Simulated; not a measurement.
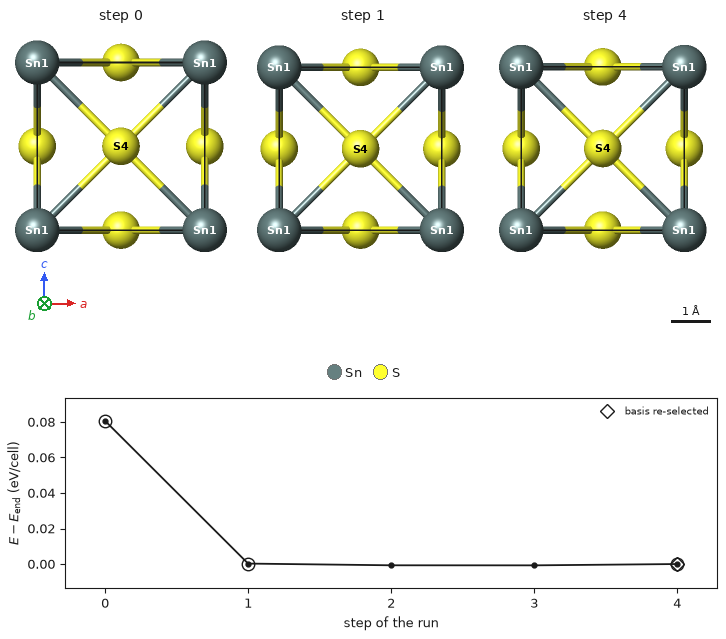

Frames of a relaxation of a crystal of SnS₃ (a generated structure, set up in Pm-3m), marked on the history of the run. A ball-and-stick model of the cell of the calculation, seen along the b axis.

Method: DFT PBE, scalar-relativistic, plane waves, PAW.

The input:
```yaml
crystal:
  lattice:
    - [4.39648509, 0.0, 0.0]
    - [0.0, 4.39648509, 0.0]
    - [0.0, 0.0, 4.39648509]
  atoms:
    - { symbol: Sn, position: [0.0, 0.0, 0.0] }
    - { symbol: S, position: [0.5, 0.5, 0.0] }
    - { symbol: S, position: [0.0, 0.5, 0.5] }
    - { symbol: S, position: [0.5, 0.0, 0.5] }
basis:
  ecutwfc: 420
kpoints:
  mp_grid: { grid: [10, 10, 10] }
hamiltonian:
  xc: pbe
scf:
  occupations: { method: gaussian, width: 0.1 }
output:
  forces: true
  stress: true
  eigenvalues: true
  write_density: true
  write_potential: true
  elf: true
  volumetric_format: npy
relax:
  adjacent_minimum: "off"
  f_tol: 0.01
  max_steps: 80
  cell: { stress_tol: 0.05 }
```

Launched with:
```bash
dft run input.yaml --threads 1 --pin off --max-ram 2560MiB --backend cpu --events-out ev --progress --plain --runs-dir out
```

**Describe the path.**

The atoms keep their places relative to the cell (all moves are under 0.005 Å). Cell: a = b = c 4.396 → 4.281 Å (−2.6 %). Volume −7.7 %. Near-neighbour distances that change, for instance: Sn1–S2 3.109 → 3.027 Å. The space group stays Pm-3m (No. 221). The energy falls by 80.6 meV per cell of the calculation in 3 accepted moves (4 points after the start). All forces vanish by symmetry, so only the cell relaxes. The pressure goes from −3.70 to 0.00 GPa. The SCF was repeated once at an unchanged geometry on a basis and grid sized afresh for the cell, which shifted the energy by 0.7 meV per cell of the calculation at most. Energy changes below include the shifts from bases selected anew. From step 0 to 1: volume −8.5 %, energy −80.4 meV per cell of the calculation. From step 1 to 4: volume +0.9 %, energy −0.3 meV per cell of the calculation.

| step | E − E(0), meV/atom | pressure, GPa | volume, Å³/atom | note |
| --- | --- | --- | --- | --- |
| 0 | 0.00 | -3.70 | 21.245 |  |
| 1 | -20.09 | 0.50 | 19.438 |  |
| 2 | -20.33 | -0.07 | 19.637 |  |
| 3 | -20.34 | 0.00 | 19.613 |  |
| 4 | -20.16 | 0.00 | 19.613 | same geometry, new basis |

The PBE cell relaxation behind this (4 atoms in its input) took 56 s (wall time) on one thread of Intel Xeon at 2.5 GHz (Skylake/Cascade Lake), with a peak memory of 0.42 GiB. The host was shared, and the program was a development build.
